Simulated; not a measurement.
System: SnGe2O3.

```
Sn Ge O
1.0
     4.04981    0.00000    0.00000
    -2.02491    3.50724    0.00000
     0.00000    0.00000    6.47713
Sn Ge O
1 2 3
Direct
  0.33333 0.66667 0.63702
  0.00000 0.00000 0.98414
  0.66667 0.33333 0.29953
  0.00000 0.00000 0.27102
  0.66667 0.33333 0.59562
  0.33333 0.66667 0.96267
```

Space group P3m1; a cell that goes back to a database of computed crystals (as listed there, or changed since), not necessarily the ambient phase; started from the MnCd2Te3-156 prototype, which need not be the ambient phase.

The calculation used an electronic-structure code, DFT, PBEsol, plane waves, PAW.

Question: Predict the valence pseudo-density and electron localisation function between the atoms.

Answer: Sn–O (2.11 Å): ρ at the midpoint is about 0.63 e/Å³; the ELF peaks at about 0.80 in the valence shell of O, 0.6 Å from its nucleus, and is about 0.25 at the midpoint (no shared electron pair shows on this line).
Ge–O (1.92 Å): ρ at the midpoint is about 0.78 e/Å³; the ELF peaks at about 0.80 in the valence shell of O, 0.6 Å from its nucleus, and is about 0.45 at the midpoint.
Sn–O (2.35 Å): ρ at the midpoint is about 0.37 e/Å³; the ELF is about 0.20 at the midpoint: no localised pair shows between them.

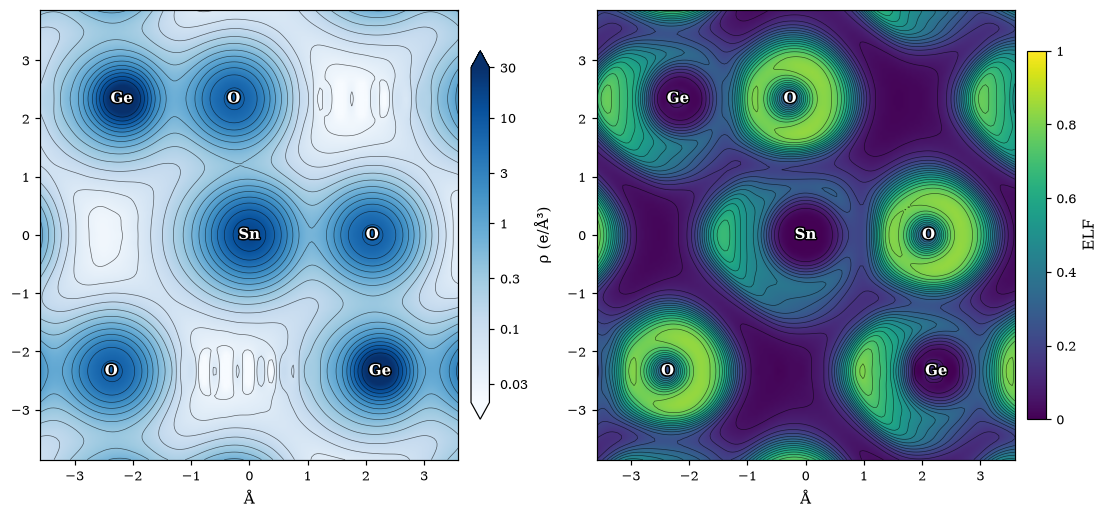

Computed valence pseudo-density and electron localisation function on the (110) plane of the conventional cell, in this order. 

In a PAW calculation such maps are meaningful between the atoms, not at the nuclei.

Run time: the PBEsol relaxation behind this (6 atoms in its input) took 1.8 min on 2 threads of Intel Xeon Platinum 8488C (Sapphire Rapids), with a peak memory of 0.48 GiB. Launch command: `dft run input.yaml --threads 2 --pin off --max-ram 2211MiB --backend cpu --events-out ev --progress --plain --runs-dir out`. The host was shared, and the program was a development build.
